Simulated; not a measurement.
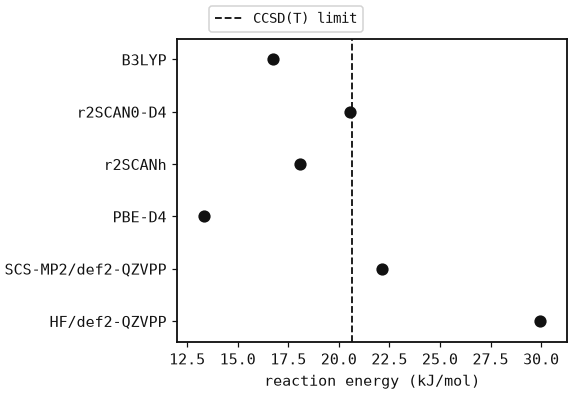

Electronic reaction energy of InSiH₄OBr ([SiH3][O][InH][Br]) + CH₄O (CO) → CH₄BrInO (C[O][InH][Br]) + SiH₄O (O[SiH3]) (SMILES in brackets) at several levels (functionals in def2-TZVPP unless a basis is named), isolated molecules at PBE0-D4 triple-zeta geometries, minima by their frequencies, no zero-point or thermal terms. The line is frozen-core CCSD(T) at the basis limit (MP2 extrapolated from triple and quadruple zeta, plus CCSD(T) less MP2 in a smaller set). No dispersion term is added to B3LYP and r2SCANh. The distance of SCS-MP2/def2-QZVPP to the limit includes basis error. Core potentials past Kr.

Which level comes closest to the line (CCSD(T) limit), and which misses most?

Closest r2SCAN0-D4 (20.6 kJ/mol), against 20.6 kJ/mol; farthest HF/def2-QZVPP (30.0 kJ/mol).

Give the values.

```csv
level,kJ/mol,less CCSD(T) limit
B3LYP,16.7,−3.9
r2SCAN0-D4,20.6,−0.1
r2SCANh,18.1,−2.5
PBE-D4,13.3,−7.3
SCS-MP2/def2-QZVPP,22.1,1.5
HF/def2-QZVPP,30.0,9.3
CCSD(T) limit,20.6,0.0
```

Known limits of this run: no scalar relativity up to krypton; outer-core shells are correlated without core-valence functions, which makes the correlated values less sure; spin-orbit coupling is left out, and with In it can shift these values; one conformer of each flexible molecule.
